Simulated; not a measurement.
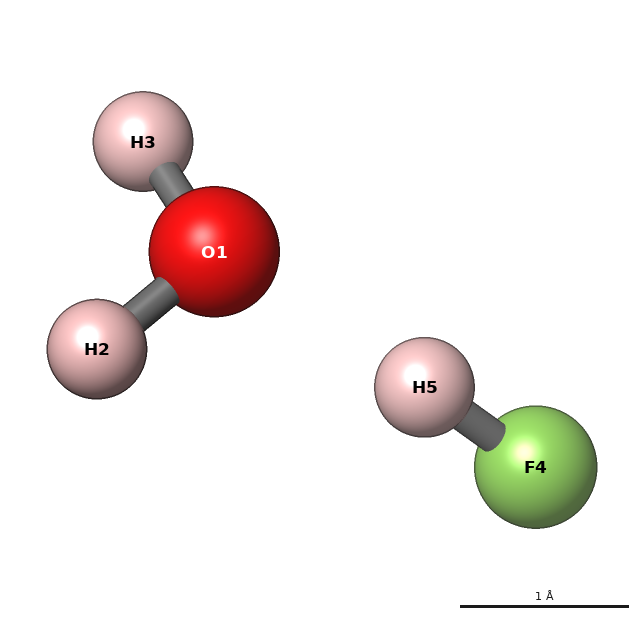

The computed structure is the end point of a PBE0-D4/def2-TZVP optimisation.

Find the hydrogen bonds (donors O, N, F, S or Cl) and give their geometry.

```json
{"D–H···A": "F4–H5···O1", "D–H (Å)": "0.94", "H···A (Å)": "1.67", "angle (°)": "176", "kind": "intermolecular"}
```

The PBE0-D4/def2-TZVP relaxation behind this (5 atoms in its input) took 4.4 s (wall time) on 2 threads of Intel Xeon Platinum 8375C. The host was shared, and the program was a development build.
